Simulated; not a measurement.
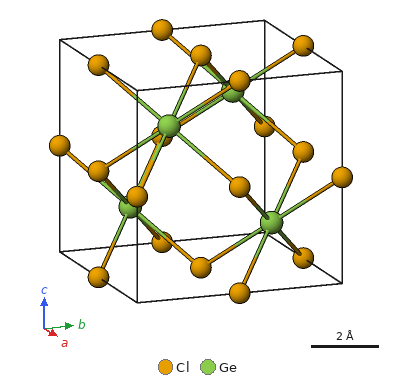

The crystal in a ball-and-stick representation, seen slightly off an axis. One simulation cell is framed, with atoms on its boundary repeated.

Setup: unnamed code, DFT, PAW plane waves, PBE; wavefunction cutoff 420 eV, k-mesh 5×5×5, Fermi-Dirac smearing of 0.034 eV, no spin polarisation.

### List the Bader charges.

Ge +0.92 e; Cl -0.61 e.

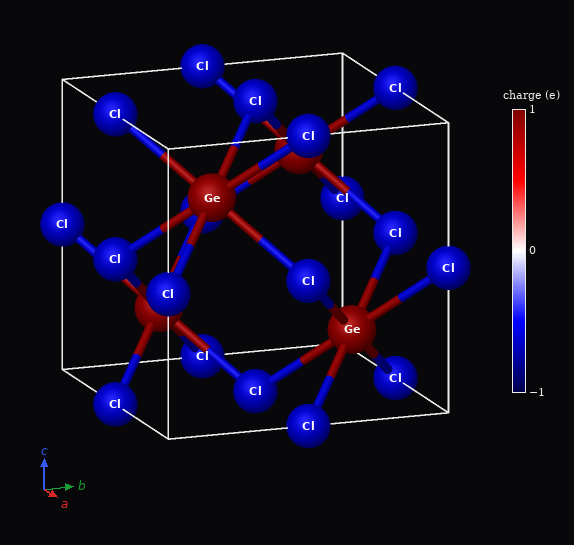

The atoms coloured by those charges.

Starting structure: a generated cell, made by putting these elements into a known structure type (the compound may or may not exist in this form). The atoms were relaxed in a fixed cell with DFT, PAW plane waves, PBE.

Run time: the run behind this (10 atoms in its input) needed 25 s of wall time on 2 threads of Arm Neoverse V2. The host was shared, and the program was a development build.
